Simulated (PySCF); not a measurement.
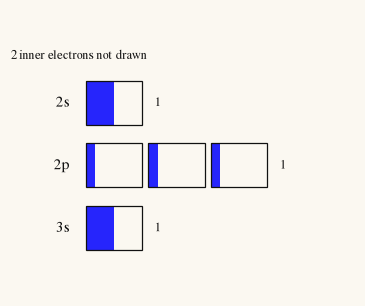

The outer shells of the nominal configuration: a box for each of the 2l + 1 orbitals, shaded by the share of the shell that is filled, with the electron count at the right.

**N²⁺: atomic calculation**

System: N²⁺, configuration 1s2 2s1 2p1 3s1, multiplicity 4.
Method: unrestricted LDA, aug-cc-pVTZ-DK, spin-free X2C-1e, Gaussian nucleus (PySCF).

### The input
```python
from pyscf import gto, scf, dft, mp, cc
import basis_set_exchange as bse
mol = gto.M(atom="N 0 0 0", charge=2, spin=3, symmetry="D2h",
            basis=gto.basis.parse(bse.get_basis("aug-cc-pVTZ-DK", elements=["N"], fmt="nwchem")),
            nucmod="G")
mf = dft.UKS(mol, xc="LDA,VWN").sfx2c1e()
mf.irrep_nelec = {'Ag': (3, 1), 'B2u': (1, 0)}
mf.kernel()
```

The script is an equivalent of what the driver set up; the driver started from orbitals of its own, so the log can be shorter than this script's would be, and it computed the properties (radii, ⟨L²⟩, response) afterwards. It held the occupations shell by shell, which the script's counts by irreducible representation don't always enforce.

Hardware: 1 CPU thread, shared host.

### Output (extracts)
```
damping factor = 0
level_shift factor = 0
DIIS = <class 'pyscf.scf.diis.CDIIS'>
diis_start_cycle = 1
diis_space = 10
diis_damp = 0
SCF conv_tol = 1e-09
SCF conv_tol_grad = None
number electrons alpha = 4  beta = 1
XC functionals = LDA,VWN
    P. A. M. Dirac.,  Math. Proc. Cambridge Philos. Soc. 26, 376 (1930)
    F. Bloch.,  Z. Phys. 57, 545 (1929)
    S. H. Vosko, L. Wilk, and M. Nusair.,  Can. J. Phys. 58, 1200 (1980)
cycle= 1 E= -51.2188809934002  delta_E= -0.00473  |g|= 0.0146  |ddm|= 0.208
cycle= 2 E= -51.2189013721014  delta_E= -2.04e-05  |g|= 0.00137  |ddm|= 0.0194
cycle= 3 E= -51.2189018089094  delta_E= -4.37e-07  |g|= 8.98e-05  |ddm|= 0.00313
cycle= 4 E= -51.2189018261749  delta_E= -1.73e-08  |g|= 1.51e-05  |ddm|= 0.000624
cycle= 5 E= -51.218901826786  delta_E= -6.11e-10  |g|= 3.45e-07  |ddm|= 0.000121
converged SCF energy = -51.218901826786  <S^2> = 3.7500041  2S+1 = 4.0000021
```

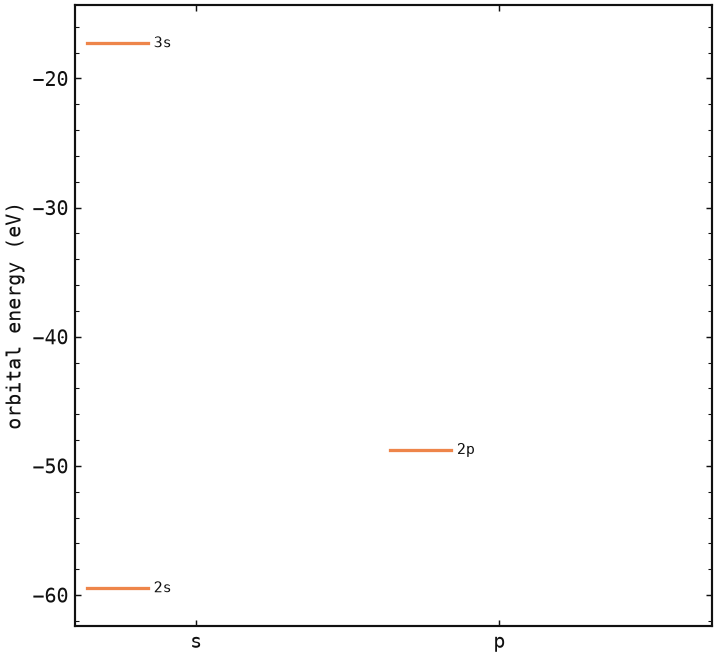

Orbital energies of the mean field, from the top down to −59.5 eV, by angular momentum, α spin at the left of each column and β at the right; ×n counts the orbitals under one label. Empty levels that the record names by l alone aren't drawn. The highest filled orbital is 3s α at −17.3 eV, the lowest empty one s β at −51.4 eV.

### Summary

```
      quantity               value
       outcome           converged
  total energy  −51.218902 hartree
          ⟨S²⟩               3.750
          ⟨L²⟩                2.01
SCF iterations                   5
```

### Notes

The driver held the occupations shell by shell, and empty p levels lie below the filled 3s. This is not the ground configuration of the species.
